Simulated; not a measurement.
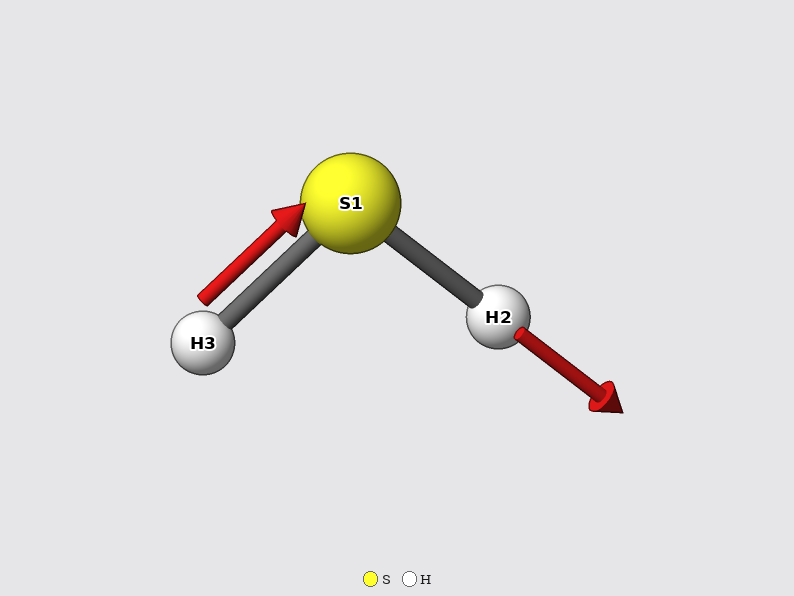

The arrows show one normal mode. Harmonic vibrations computed with RKS PBE0-D4/def2-TZVP at a stationary point of the same level.

**Describe the motion.**

Mostly out-of-phase stretching of 2 S–H bonds.

**At what wavenumber does it lie?**

2740 cm⁻¹; it is mode 3 of 3 counted from the lowest.

Run time: the PBE0-D4/def2-TZVP vibrational analysis behind this (3 atoms in its input) took 3.2 s of wall time on 2 threads of Intel Xeon Platinum 8259CL. The host was shared with other jobs. The program was a development build.
